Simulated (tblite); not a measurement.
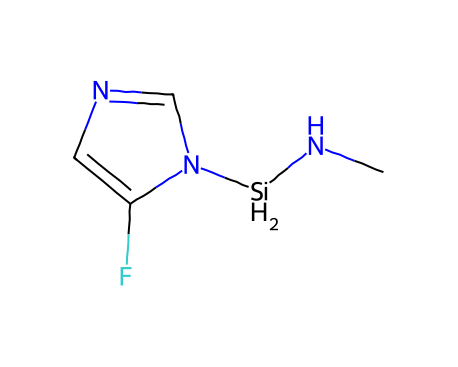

Figure made from data computed with tblite.

2D structure.

> Give its SMILES.

CN[SiH2]n1cncc1F

> What is the molecular formula?

C4H8FN3Si.

> An optimisation with GFN2-xTB gave a structure of which point group?

C1. Other conformers may differ.

Cost: the GFN2-xTB harmonic vibrations run behind this (17 atoms in its input) took 0.65 s on one thread of Arm Neoverse V1, with a peak memory of 0.18 GiB. The host was shared, so the time is rough.
